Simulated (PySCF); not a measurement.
**C₃H₁₀OSi: core binding energies at several levels of theory**

How much do the core binding energies of C₃H₁₀OSi (`C[SiH2]CCO`) depend on the level of theory, and what does each level cost?

Computed with PySCF 2.14.0, with density-fitted response routines of our own, on a single molecule in the gas phase. Atoms count from 0, in the outputs and in this text.

## Step 1: The molecule as given

15 atoms, charge 0, multiplicity 1; geometry from: GFN2-xTB. The atoms were then displaced at random by about 0.01 Å, so the start is not that level's minimum.

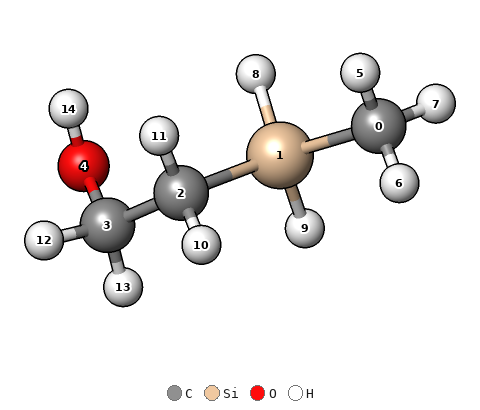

As it starts; carbon grey, silicon light orange, oxygen red, hydrogen white, atoms numbered.

## Step 2: Relaxing the molecule at PBE0-D3(BJ)/def2-SVP

The job: settings as JSON, then the geometry in Å.

```
{"job": {"xc": "PBE0", "basis": "def2-SVP", "d3": "d3bj", "grid": 1, "shake": 0.01, "kind": "geom"}, "charge": 0, "multiplicity": 1}
C      2.450720    -0.244420    -0.122470
Si     0.746610     0.606530    -0.452430
C     -0.633210    -0.693870    -0.166000
C     -1.943540    -0.132010    -0.545050
O     -2.216030     1.124090     0.022280
H      2.499280    -0.592350     0.886710
H      2.613760    -1.054840    -0.799780
H      3.254930     0.494900    -0.274350
H      0.594570     1.745600     0.493610
H      0.676170     1.073410    -1.829630
H     -0.437160    -1.598820    -0.728380
H     -0.626610    -0.990700     0.900410
H     -2.809550    -0.823960    -0.275030
H     -2.041740     0.033300    -1.612890
H     -2.143530     1.035770     0.990110
```

The run is started by

```bash
$ OMP_NUM_THREADS=1 python probes_run.py task.json out
```

The driver reads the jobs from task.json and runs them one after another.

The program printed:

```text
step   0  E = -484.47087938  max force = 0.049397
step   1  E = -484.47652175  max force = 0.008929
step   2  E = -484.47718592  max force = 0.001764
step   3  E = -484.47744683  max force = 0.001694
step   4  E = -484.47764087  max force = 0.002749
step   5  E = -484.47774420  max force = 0.001875
step   6  E = -484.47778882  max force = 0.000547
step   7  E = -484.47780485  max force = 0.000366
step   8  E = -484.47781796  max force = 0.000634
step   9  E = -484.47782699  max force = 0.000444
optimisation converged
```

Run time: 47 s. Hardware: 1 thread of AMD EPYC 7R43, shared host; peak memory 0.49 GiB.

Relaxation path:

| step | energy from step 0 (eV) | largest force component (eV/Å) |
| --- | --- | --- |
| 0 | 0.0000 | 2.5401 |
| 1 | -0.1535 | 0.4591 |
| 2 | -0.1716 | 0.0907 |
| 3 | -0.1787 | 0.0871 |
| 4 | -0.1840 | 0.1414 |
| 5 | -0.1868 | 0.0964 |
| 6 | -0.1880 | 0.0281 |
| 7 | -0.1885 | 0.0188 |
| 8 | -0.1888 | 0.0326 |
| 9 | -0.1891 | 0.0228 |

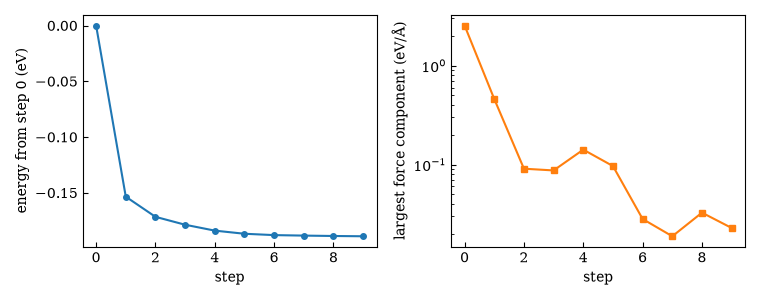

Energy and largest force along the relaxation.

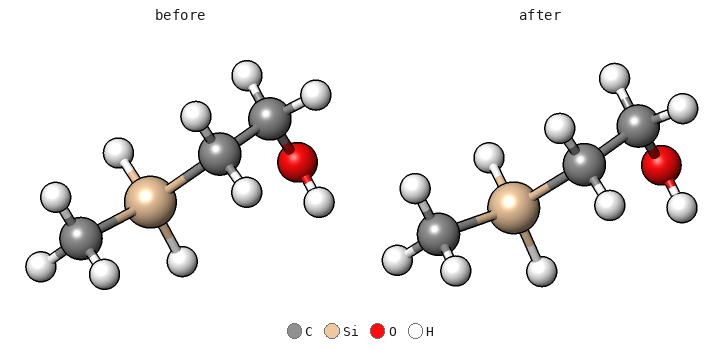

The geometry before (left) and after (right).

Distances of close pairs at the start and the end, largest changes first:

| bond | before (Å) | after (Å) | change (Å) |
| --- | --- | --- | --- |
| C0–Si1 | 1.933 | 1.882 | -0.051 |
| C2–C3 | 1.475 | 1.524 | +0.049 |
| Si1–H9 | 1.456 | 1.497 | +0.041 |
| C0–H5 | 1.069 | 1.102 | +0.033 |
| C0–H6 | 1.069 | 1.101 | +0.033 |
| C3–H12 | 1.141 | 1.109 | -0.032 |
| Si1–C2 | 1.918 | 1.896 | -0.022 |
| C2–H10 | 1.083 | 1.104 | +0.021 |

The final coordinates are the input of the step that follows.

| at the end point | value |
| --- | --- |
| point group (found at 0.08 Å tolerance) | C1 |
| rotational constants (GHz, main isotopes) | 9.523, 1.839, 1.657 |
| dipole moment (D) | 2.15 |

## Step 3: Core holes by ΔSCF: SCAN, X2C

The job: settings as JSON, then the geometry in Å.

```
{"job": {"kind": "xps"}, "charge": 0, "multiplicity": 1}
C      2.442557    -0.219447    -0.335931
Si     0.750384     0.601167    -0.417803
C     -0.606738    -0.668112    -0.043150
C     -2.000655    -0.181407    -0.420690
O     -2.251910     1.134339     0.004782
H      2.620962    -0.652197     0.661200
H      2.526869    -1.029382    -1.077318
H      3.244230     0.508087    -0.535552
H      0.709356     1.718925     0.576603
H      0.527391     1.172362    -1.783444
H     -0.377187    -1.609133    -0.572923
H     -0.559452    -0.913347     1.034463
H     -2.773150    -0.882037    -0.044010
H     -2.100272    -0.164631    -1.517772
H     -2.162253     1.161763     0.963541
```

Method: delta-SCF UKS SCAN, pcX-2 on the ionised atom, pcseg-1 elsewhere, spin-free X2C.

The program printed:

```text
ground state, core basis on atom 0 (C), 155 functions
  cycle   1  E = -485.45183486  |g| = 7.24e-01
  cycle   2  E = -485.30869714  |g| = 1.09e+00
  cycle   3  E = -485.56651389  |g| = 1.21e-01
  cycle   4  E = -485.56901411  |g| = 5.03e-02
  cycle   5  E = -485.56959703  |g| = 8.09e-03
  cycle   6  E = -485.56961593  |g| = 1.85e-03
  cycle   7  E = -485.56961794  |g| = 6.65e-04
  cycle   8  E = -485.56961638  |g| = 2.51e-04
  E(ground) = -485.61053658 Eh
hole in C 1s of atom 0
  cycle   1  E = -474.34194265  |g| = 1.50e+00
  cycle   2  E = -472.99168255  |g| = 1.98e+00
  cycle   3  E = -474.73183442  |g| = 6.21e-01
  cycle   4  E = -474.87193750  |g| = 3.09e-01
  cycle   5  E = -474.90494675  |g| = 9.55e-02
  cycle   6  E = -474.90791301  |g| = 3.78e-02
  cycle   7  E = -474.90860836  |g| = 9.40e-03
  cycle   8  E = -474.90866937  |g| = 3.34e-03
  cycle   9  E = -474.90867673  |g| = 1.84e-03
  cycle  10  E = -474.90868019  |g| = 7.71e-04
  cycle  11  E = -474.90867954  |g| = 1.84e-04
  E(ion) = -474.94847043 Eh   <S^2> = 0.7675   hole on atom = 1.000   binding energy = 290.130 eV
ground state, core basis on atom 1 (Si), 166 functions
  cycle   1  E = -485.66527149  |g| = 2.87e-01
  cycle   2  E = -485.66531886  |g| = 3.65e-02
  cycle   3  E = -485.66528396  |g| = 2.90e-02
  cycle   4  E = -485.66544267  |g| = 7.39e-03
  cycle   5  E = -485.66545644  |g| = 8.14e-04
  cycle   6  E = -485.66545671  |g| = 1.76e-04
  E(ground) = -485.66474618 Eh
hole in Si 1s of atom 1
  cycle   1  E = -416.75788206  |g| = 4.35e+00
  cycle   2  E = -416.91275395  |g| = 2.11e+00
  cycle   3  E = -417.53118752  |g| = 6.94e-01
  cycle   4  E = -417.78976615  |g| = 2.29e-01
  cycle   5  E = -417.81571238  |g| = 7.45e-02
  cycle   6  E = -417.81738911  |g| = 3.56e-02
  cycle   7  E = -417.81779876  |g| = 1.29e-02
  cycle   8  E = -417.81787076  |g| = 4.12e-03
  cycle   9  E = -417.81787864  |g| = 6.56e-04
  cycle  10  E = -417.81787814  |g| = 2.45e-04
  E(ion) = -417.82500692 Eh   <S^2> = 0.7523   hole on atom = 1.000   binding energy = 1846.013 eV
hole in Si 2p of atom 1
  cycle   1  E = -481.41650445  |g| = 1.24e+00
  cycle   2  E = -481.30975318  |g| = 1.08e+00
  cycle   3  E = -481.71147422  |g| = 2.23e-01
  cycle   4  E = -481.73913371  |g| = 7.47e-02
  cycle   5  E = -481.74111455  |g| = 3.87e-02
  cycle   6  E = -481.74172157  |g| = 9.09e-03
  cycle   7  E = -481.74174308  |g| = 4.78e-03
  cycle   8  E = -481.74175395  |g| = 5.18e-04
  cycle   9  E = -481.74175489  |g| = 2.42e-04
  E(ion) = -481.75274490 Eh   <S^2> = 0.7521   hole on atom = 1.002   binding energy = 106.451 eV
  2p3/2 = 106.237 eV   2p1/2 = 106.860 eV
ground state, core basis on atom 2 (C), 155 functions
  cycle   1  E = -485.57013437  |g| = 6.07e-02
  cycle   2  E = -485.57013912  |g| = 2.42e-02
  cycle   3  E = -485.57022272  |g| = 1.74e-02
  cycle   4  E = -485.57030154  |g| = 3.16e-03
  cycle   5  E = -485.57030242  |g| = 4.03e-04
  E(ground) = -485.61167598 Eh
hole in C 1s of atom 2
  cycle   1  E = -474.33300971  |g| = 1.51e+00
  cycle   2  E = -473.52513989  |g| = 1.91e+00
  cycle   3  E = -474.84529394  |g| = 3.93e-01
  cycle   4  E = -474.88167625  |g| = 2.65e-01
  cycle   5  E = -474.90708334  |g| = 5.50e-02
  cycle   6  E = -474.90812760  |g| = 1.25e-02
  cycle   7  E = -474.90818764  |g| = 7.36e-03
  cycle   8  E = -474.90822187  |g| = 1.70e-03
  cycle   9  E = -474.90822362  |g| = 8.02e-04
  cycle  10  E = -474.90822455  |g| = 3.08e-04
  E(ion) = -474.94845156 Eh   <S^2> = 0.7687   hole on atom = 1.000   binding energy = 290.161 eV
ground state, core basis on atom 3 (C), 155 functions
  cycle   1  E = -485.57239967  |g| = 5.73e-02
  cycle   2  E = -485.57238344  |g| = 1.65e-02
  cycle   3  E = -485.57235769  |g| = 1.92e-02
  cycle   4  E = -485.57245286  |g| = 2.20e-03
  cycle   5  E = -485.57245342  |g| = 7.65e-04
  cycle   6  E = -485.57245446  |g| = 4.90e-05
  E(ground) = -485.61341525 Eh
hole in C 1s of atom 3
  cycle   1  E = -474.27954998  |g| = 1.50e+00
  cycle   2  E = -472.48018549  |g| = 2.28e+00
  cycle   3  E = -474.68851010  |g| = 5.43e-01
  cycle   4  E = -474.79236272  |g| = 3.22e-01
  cycle   5  E = -474.83265273  |g| = 1.02e-01
  cycle   6  E = -474.83600315  |g| = 3.42e-02
  cycle   7  E = -474.83653447  |g| = 1.16e-02
  cycle   8  E = -474.83662713  |g| = 4.67e-03
  cycle   9  E = -474.83664674  |g| = 2.50e-03
  cycle  10  E = -474.83665304  |g| = 1.21e-03
  cycle  11  E = -474.83665479  |g| = 4.21e-04
  E(ion) = -474.87633991 Eh   <S^2> = 0.7731   hole on atom = 1.000   binding energy = 292.171 eV
ground state, core basis on atom 4 (O), 155 functions
  cycle   1  E = -485.59866278  |g| = 9.31e-02
  cycle   2  E = -485.59852401  |g| = 3.58e-02
  cycle   3  E = -485.59836052  |g| = 4.75e-02
  cycle   4  E = -485.59875587  |g| = 2.82e-03
  cycle   5  E = -485.59875865  |g| = 4.84e-04
  E(ground) = -485.63831660 Eh
hole in O 1s of atom 4
  cycle   1  E = -464.99628966  |g| = 2.21e+00
  cycle   2  E = -463.02444047  |g| = 2.62e+00
  cycle   3  E = -465.52490039  |g| = 7.10e-01
  cycle   4  E = -465.73526865  |g| = 3.47e-01
  cycle   5  E = -465.79742486  |g| = 9.76e-02
  cycle   6  E = -465.80189961  |g| = 2.26e-02
  cycle   7  E = -465.80218090  |g| = 7.98e-03
  cycle   8  E = -465.80221385  |g| = 2.90e-03
  cycle   9  E = -465.80221749  |g| = 1.00e-03
  cycle  10  E = -465.80221895  |g| = 2.40e-04
  E(ion) = -465.84222737 Eh   <S^2> = 0.7620   hole on atom = 1.000   binding energy = 538.679 eV
```

Run time: 32 s. Hardware: 1 thread of AMD EPYC 7R43, shared host; peak memory 0.55 GiB.

The holes in one table. −ε is the ground-state orbital energy:

| hole | stands for | environment | ΔSCF (eV; 2p as the shell's mean) | −ε (eV) | ⟨S²⟩ |
| --- | --- | --- | --- | --- | --- |
| C1s on C0 | C0 | methyl carbon bonded to Si | 290.13 | 273.2 | 0.768 |
| Si1s on Si1 | Si1 | silicon bonded to 2 C, 2 H | 1846.01 | 1792.9 | 0.752 |
| Si2p on Si1 | Si1 | silicon bonded to 2 C, 2 H | 106.44 | 95.7 | 0.752 |
| C1s on C2 | C2 | sp3 CH2 bonded to Si | 290.16 | 273.4 | 0.769 |
| C1s on C3 | C3 | sp3 CH2 bonded to O | 292.17 | 274.9 | 0.773 |
| O1s on O4 | O4 | alcohol oxygen | 538.68 | 516.6 | 0.762 |

With the spin-orbit splitting: Si1 2p3/2 106.24, 2p1/2 106.86 eV. The table gives each 2p level as the mean over the whole 2p shell (two parts 2p3/2, one part 2p1/2), which differs a little from the single hole in the log.

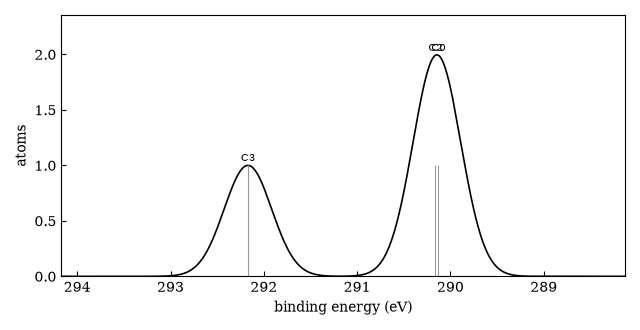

The C1s photoelectron lines, weighted by the number of atoms. Lines are broadened to a width of 0.60 eV (Gaussian).

## Step 4: Core holes by ΔSCF: B3LYP, X2C

Settings changed since step 3:

```diff
@@ -1,2 +1,2 @@
-{"job": {"kind": "xps"}, "charge": 0, "multiplicity": 1}
+{"job": {"kind": "xps", "xc": "B3LYP"}, "charge": 0, "multiplicity": 1}
 C      2.442557    -0.219447    -0.335931
```

Method: delta-SCF UKS B3LYP, pcX-2 on the ionised atom, pcseg-1 elsewhere, spin-free X2C.

The program printed:

```text
ground state, core basis on atom 0 (C), 155 functions
  cycle   1  E = -485.59508583  |g| = 6.97e-01
  cycle   2  E = -485.49579679  |g| = 9.97e-01
  cycle   3  E = -485.69632084  |g| = 9.37e-02
  cycle   4  E = -485.69776165  |g| = 4.07e-02
  cycle   5  E = -485.69814425  |g| = 5.35e-03
  cycle   6  E = -485.69815156  |g| = 9.58e-04
  cycle   7  E = -485.69815339  |g| = 3.04e-04
  E(ground) = -485.69772026 Eh
hole in C 1s of atom 0
  cycle   1  E = -474.47438536  |g| = 1.51e+00
  cycle   2  E = -474.05848115  |g| = 1.66e+00
  cycle   3  E = -475.00903980  |g| = 2.44e-01
  cycle   4  E = -475.03174585  |g| = 5.96e-02
  cycle   5  E = -475.03332576  |g| = 2.21e-02
  cycle   6  E = -475.03358059  |g| = 3.17e-03
  cycle   7  E = -475.03358621  |g| = 2.22e-03
  cycle   8  E = -475.03358870  |g| = 8.61e-04
  cycle   9  E = -475.03358966  |g| = 3.07e-04
  E(ion) = -475.03314252 Eh   <S^2> = 0.7596   hole on atom = 1.000   binding energy = 290.198 eV
ground state, core basis on atom 1 (Si), 166 functions
  cycle   1  E = -485.76645258  |g| = 1.64e-01
  cycle   2  E = -485.76656011  |g| = 3.47e-02
  cycle   3  E = -485.76661372  |g| = 1.78e-02
  cycle   4  E = -485.76665552  |g| = 2.77e-03
  cycle   5  E = -485.76665781  |g| = 4.95e-04
  E(ground) = -485.76622619 Eh
hole in Si 1s of atom 1
  cycle   1  E = -416.89550433  |g| = 4.39e+00
  cycle   2  E = -417.24239570  |g| = 2.00e+00
  cycle   3  E = -417.80866186  |g| = 5.62e-01
  cycle   4  E = -417.95614618  |g| = 1.83e-01
  cycle   5  E = -417.97467405  |g| = 3.77e-02
  cycle   6  E = -417.97535031  |g| = 9.98e-03
  cycle   7  E = -417.97539899  |g| = 2.04e-03
  cycle   8  E = -417.97539884  |g| = 8.09e-04
  cycle   9  E = -417.97539964  |g| = 1.95e-04
  E(ion) = -417.97495578 Eh   <S^2> = 0.7518   hole on atom = 1.000   binding energy = 1844.694 eV
hole in Si 2p of atom 1
  cycle   1  E = -481.52441927  |g| = 1.23e+00
  cycle   2  E = -481.52916299  |g| = 9.91e-01
  cycle   3  E = -481.84099294  |g| = 1.51e-01
  cycle   4  E = -481.85343778  |g| = 5.33e-02
  cycle   5  E = -481.85469026  |g| = 2.08e-02
  cycle   6  E = -481.85490067  |g| = 2.83e-03
  cycle   7  E = -481.85490304  |g| = 1.35e-03
  cycle   8  E = -481.85490409  |g| = 2.88e-04
  E(ion) = -481.85449020 Eh   <S^2> = 0.7523   hole on atom = 1.002   binding energy = 106.444 eV
  2p3/2 = 106.244 eV   2p1/2 = 106.863 eV
ground state, core basis on atom 2 (C), 155 functions
  cycle   1  E = -485.69850103  |g| = 4.44e-02
  cycle   2  E = -485.69849238  |g| = 2.10e-02
  cycle   3  E = -485.69855683  |g| = 1.51e-02
  cycle   4  E = -485.69861134  |g| = 2.90e-03
  cycle   5  E = -485.69861356  |g| = 4.53e-04
  E(ground) = -485.69833918 Eh
hole in C 1s of atom 2
  cycle   1  E = -474.46622148  |g| = 1.52e+00
  cycle   2  E = -473.84805964  |g| = 1.81e+00
  cycle   3  E = -474.99508388  |g| = 3.08e-01
  cycle   4  E = -475.02126381  |g| = 1.82e-01
  cycle   5  E = -475.03311770  |g| = 3.20e-02
  cycle   6  E = -475.03351382  |g| = 6.34e-03
  cycle   7  E = -475.03353537  |g| = 2.42e-03
  cycle   8  E = -475.03353893  |g| = 7.62e-04
  cycle   9  E = -475.03353903  |g| = 3.05e-04
  E(ion) = -475.03332684 Eh   <S^2> = 0.7601   hole on atom = 1.000   binding energy = 290.210 eV
ground state, core basis on atom 3 (C), 155 functions
  cycle   1  E = -485.70025145  |g| = 4.47e-02
  cycle   2  E = -485.70021929  |g| = 2.36e-02
  cycle   3  E = -485.70029375  |g| = 1.46e-02
  cycle   4  E = -485.70033911  |g| = 1.87e-03
  cycle   5  E = -485.70033963  |g| = 3.30e-04
  E(ground) = -485.70020155 Eh
hole in C 1s of atom 3
  cycle   1  E = -474.41043170  |g| = 1.51e+00
  cycle   2  E = -473.71984976  |g| = 1.89e+00
  cycle   3  E = -474.91872652  |g| = 3.30e-01
  cycle   4  E = -474.94895446  |g| = 1.79e-01
  cycle   5  E = -474.96048450  |g| = 3.42e-02
  cycle   6  E = -474.96094685  |g| = 7.84e-03
  cycle   7  E = -474.96097965  |g| = 2.73e-03
  cycle   8  E = -474.96098580  |g| = 9.56e-04
  cycle   9  E = -474.96098643  |g| = 3.62e-04
  E(ion) = -474.96085646 Eh   <S^2> = 0.7611   hole on atom = 1.000   binding energy = 292.232 eV
ground state, core basis on atom 4 (O), 155 functions
  cycle   1  E = -485.72686090  |g| = 6.67e-02
  cycle   2  E = -485.72675292  |g| = 3.40e-02
  cycle   3  E = -485.72677069  |g| = 3.24e-02
  cycle   4  E = -485.72694415  |g| = 1.24e-03
  cycle   5  E = -485.72694399  |g| = 3.69e-04
  E(ground) = -485.72674314 Eh
hole in O 1s of atom 4
  cycle   1  E = -465.13773436  |g| = 2.23e+00
  cycle   2  E = -464.77176486  |g| = 2.16e+00
  cycle   3  E = -465.90254412  |g| = 3.33e-01
  cycle   4  E = -465.93061321  |g| = 1.12e-01
  cycle   5  E = -465.93659772  |g| = 3.16e-02
  cycle   6  E = -465.93707042  |g| = 3.09e-03
  cycle   7  E = -465.93707601  |g| = 1.03e-03
  cycle   8  E = -465.93707643  |g| = 4.91e-04
  E(ion) = -465.93688527 Eh   <S^2> = 0.7570   hole on atom = 1.000   binding energy = 538.509 eV
```

Wall time 36 s (1 thread of AMD EPYC 7R43, shared host); peak memory 0.71 GiB.

The holes in one table. −ε is the ground-state orbital energy:

| hole | stands for | environment | ΔSCF (eV; 2p as the shell's mean) | −ε (eV) | ⟨S²⟩ |
| --- | --- | --- | --- | --- | --- |
| C1s on C0 | C0 | methyl carbon bonded to Si | 290.20 | 276.5 | 0.760 |
| Si1s on Si1 | Si1 | silicon bonded to 2 C, 2 H | 1844.69 | 1802.4 | 0.752 |
| Si2p on Si1 | Si1 | silicon bonded to 2 C, 2 H | 106.45 | 98.3 | 0.752 |
| C1s on C2 | C2 | sp3 CH2 bonded to Si | 290.21 | 276.7 | 0.760 |
| C1s on C3 | C3 | sp3 CH2 bonded to O | 292.23 | 278.3 | 0.761 |
| O1s on O4 | O4 | alcohol oxygen | 538.51 | 520.9 | 0.757 |

With the spin-orbit splitting: Si1 2p3/2 106.24, 2p1/2 106.86 eV. The table gives each 2p level as the mean over the whole 2p shell (two parts 2p3/2, one part 2p1/2), which differs a little from the single hole in the log.

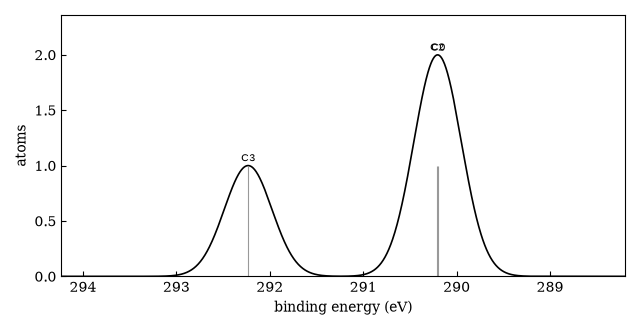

The C1s photoelectron lines, weighted by the number of atoms. Lines are broadened to a width of 0.60 eV (Gaussian).

(Part 1 of 4 ends here.)
